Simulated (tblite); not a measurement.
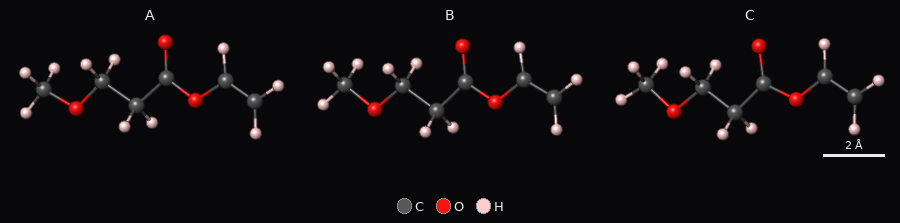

3 geometries from one relaxation of C6H10O3, in shuffled order. A ball-and-stick model, seen at a tilt.

Method: GFN2-xTB geometry optimisation, gas phase (tblite 0.8.0). 

**Put them in the order of the run, from the start to the converged end.**

C, B, A. They are steps 0, 17, 53, at +0.662 eV, +0.046 eV relative to the last. The atom that moves furthest after the best rigid fit is an H atom (0.47 Å). Largest moves by element: H 0.47 Å, O 0.27 Å, C 0.24 Å. Some distances before and after: C–O 1.261 → 1.201 Å, C–H 1.145 → 1.100 Å, C–H 1.128 → 1.092 Å, C–O 1.383 → 1.347 Å. Among the angles between lasting bonds that change: O–C–H 123.9° → 114.6°, O–C–C 117.8° → 110.1°, O–C–H 113.7° → 106.6°. After 53 geometry steps the energy has fallen by 0.662 eV.

Run time: the GFN2-xTB geometry optimisation behind this (19 atoms in its input) took 0.35 s on one thread of Arm Neoverse V1, with a peak memory of 0.18 GiB. The host was shared with other jobs.
